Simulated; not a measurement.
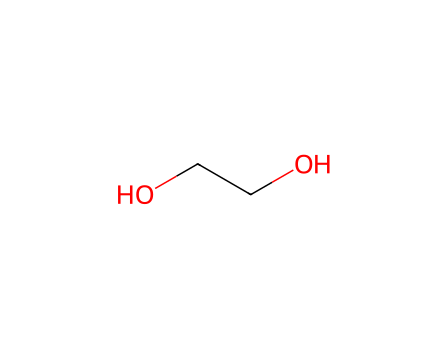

A structural formula.

Question: Write the SMILES.

Answer: OCCO

Question: Give the formula, hydrogens included.

Answer: C2H6O2.

Question: An optimisation with PBE0-D4/def2-TZVP gave a structure of which point group?

Answer: C1. Other conformers may differ.

More results for the same structure follow; atom numbers are the same in all pictures, views and colours differ. The geometry was computed by an optimisation with PBE0-D4/def2-TZVP.

**Geometry**

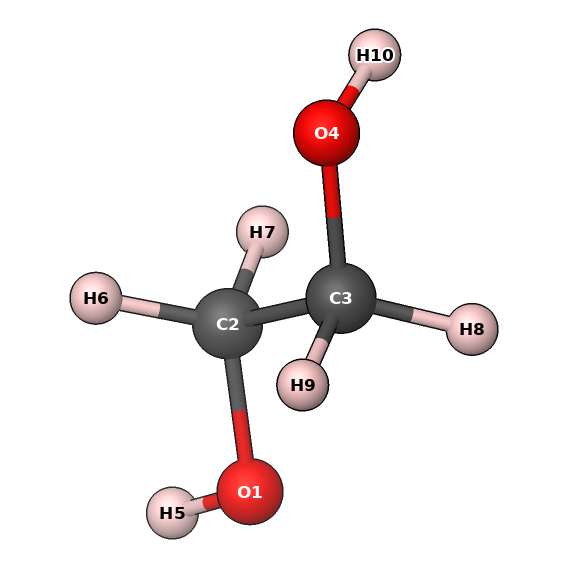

Atoms carry their numbers in the input.

Which atoms are bonded, and how long are the bonds?

```csv
bond,length (Å),order
O1–C2,1.411,single
O1–H5,0.959,single
C2–C3,1.514,single
C2–H6,1.098,single
C2–H7,1.101,single
C3–O4,1.410,single
C3–H8,1.098,single
C3–H9,1.092,single
O4–H10,0.960,single
```

**Levels of theory compared**

Program: an electronic-structure code.

At this fixed geometry, give HOMO–LUMO gap (eV) at these levels: B3LYP-D4/def2-TZVPP; B97M-V/def2-TZVPP; BLYP-D4/def2-TZVPP; CAM-B3LYP-D4/def2-TZVPP; PBE-D4/def2-TZVPP; PBE0-D4/def2-SVP; r2SCAN-D4/def2-TZVPP; r2SCANh-D4/def2-TZVPP; ωB97X-V/def2-TZVPP.

| level | HOMO–LUMO gap (eV) |
| --- | --- |
| B3LYP-D4/def2-TZVPP | 8.28 |
| B97M-V/def2-TZVPP | 7.12 |
| BLYP-D4/def2-TZVPP | 6.18 |
| CAM-B3LYP-D4/def2-TZVPP | 11.21 |
| PBE-D4/def2-TZVPP | 6.29 |
| PBE0-D4/def2-SVP | 9.37 |
| r2SCAN-D4/def2-TZVPP | 7.36 |
| r2SCANh-D4/def2-TZVPP | 8.28 |
| ωB97X-V/def2-TZVPP | 13.40 |

**Vibrations**

Harmonic vibrations computed with RKS PBE0-D4/def2-TZVP at a stationary point of the same level.

Question: List the wavenumbers.

Answer: 24 modes: 130, 229, 265, 306, 483, 815, 1018, 1082, 1109, 1121, 1208, 1240, 1309, 1366, 1395, 1463, 1503, 1519, 2978, 3023, 3040, 3114, 3865, 3886 cm⁻¹.

**Dipole moment**

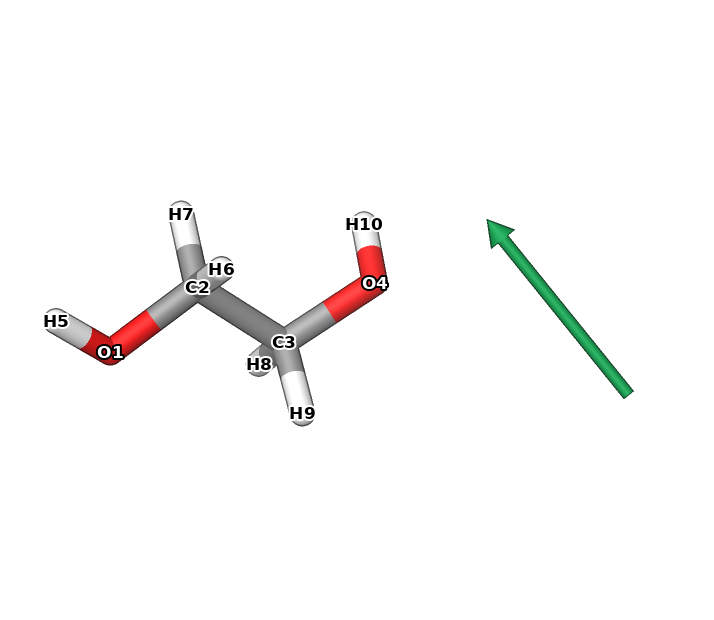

The arrow beside the molecule shows the direction of the dipole moment, from the negative to the positive end (its length means nothing). Method: RKS PBE-D4/def2-TZVPP.

Question: Estimate the dipole moment.

Answer: 2.11 D; it points from the side of H9 to the side of H5, H7 (the outermost atoms at the two ends).

**Thermal motion**

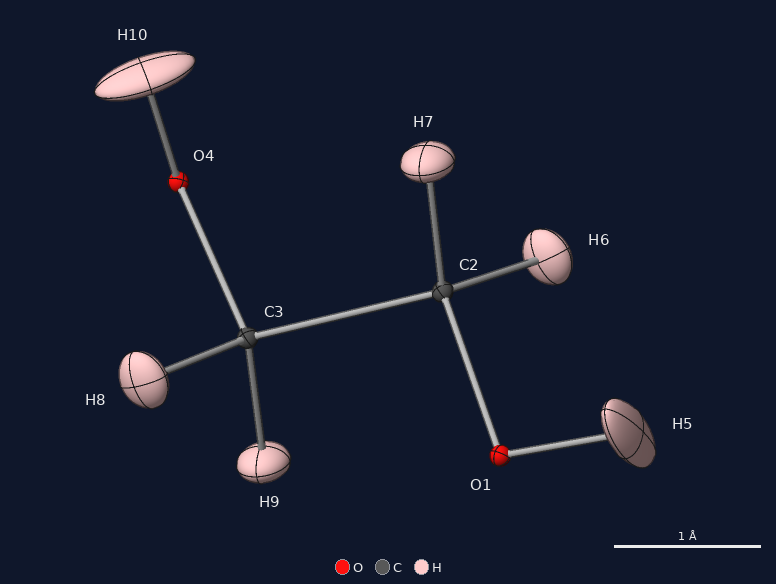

Displacement ellipsoids at the 50 % level, from the internal vibrations of the free molecule (harmonic, no overall translation or rotation; no half-axis is drawn under 0.075 Å). Vibrations computed with RKS PBE0-D4/def2-TZVP. Temperature: 0 K (zero-point motion alone).

Question: Which atom moves most?

Answer: H5, with U_eq = 0.0292 Å².

Question: Does H5 move more along its bond or across it?

Answer: Across it: the root-mean-square amplitude is 0.073 Å along the bond and up to 0.259 Å across, since bending and torsion are softer than stretching.

List U_eq and the three principal root-mean-square amplitudes for each kind of atom.

| atom | U_eq (Å²) | rms amplitudes (Å) |
| --- | --- | --- |
| O1 | 0.0013 | 0.024, 0.037, 0.045 |
| C2 | 0.0017 | 0.032, 0.041, 0.048 |
| C3 | 0.0017 | 0.032, 0.041, 0.049 |
| O4 | 0.0012 | 0.027, 0.036, 0.039 |
| H5 | 0.0292 | 0.072, 0.123, 0.259 |
| H6 | 0.0131 | 0.082, 0.122, 0.133 |
| H7 | 0.0132 | 0.082, 0.122, 0.134 |
| H8 | 0.0134 | 0.082, 0.122, 0.137 |
| H9 | 0.0132 | 0.081, 0.121, 0.135 |
| H10 | 0.0261 | 0.071, 0.133, 0.236 |

Timing: 11 timed runs behind this (inputs of 10 atoms) needed 0.9 to 93 s of wall time each (median 3.6 s), on 2 threads (processor not recorded). Of these: PBE0-D4/def2-SVP single point, 0.9 s; PBE-D4/def2-TZVPP single point, 2.3 s; B3LYP-D4/def2-TZVPP single point, 3.1 s; r2SCANh-D4/def2-TZVPP single point, 3.6 s; wB97X-V/def2-TZVPP single point, 6.5 s; PBE0-D4/def2-TZVP vibrational analysis, 93 s. The times give a sense of scale, and aren't a controlled comparison. The program was a development build.
